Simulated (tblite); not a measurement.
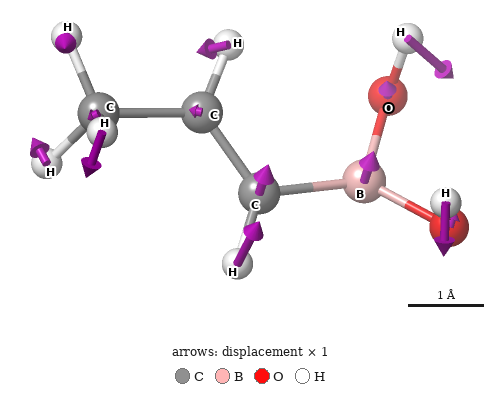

A relaxation of C₃H₇BO₂. The starting structure is drawn; purple arrows show the displacements, at their true length. The two geometries are superimposed by the best rigid fit.

A ball-and-stick model, seen at a tilt.

Computed with tblite 0.8.0, GFN2-xTB geometry optimisation, gas phase. 

Question: Which element moves most?

Answer: Hydrogen: up to 1.05 Å, against 0.54 Å for boron.

Question: What happened in the run?

Answer: An H atom moves most after the best rigid fit: 1.05 Å. By element the largest moves are H 1.05 Å, B 0.54 Å, C 0.51 Å, O 0.30 Å. Near-neighbour distances that change, for instance: B–O 1.460 → 1.352 Å, B–O 1.454 → 1.368 Å, H–O 0.995 → 0.955 Å, C–H 1.123 → 1.090 Å. Among the angles between lasting bonds that change: B–O–H 105.3° → 115.8°, C–C–B 116.0° → 123.9°, C–B–O 116.8° → 122.9°. Groups turn about B–O by about 85°, B–O by about 65°, C–C by about 55°. The energy falls by 156.7 kJ/mol in 114 geometry steps.

The GFN2-xTB geometry optimisation behind this (13 atoms in its input) took 1.3 s of wall time on one thread of Intel Xeon at 2.5 GHz, with a peak memory of 0.18 GiB. The host was shared with other jobs, which can slow a run.
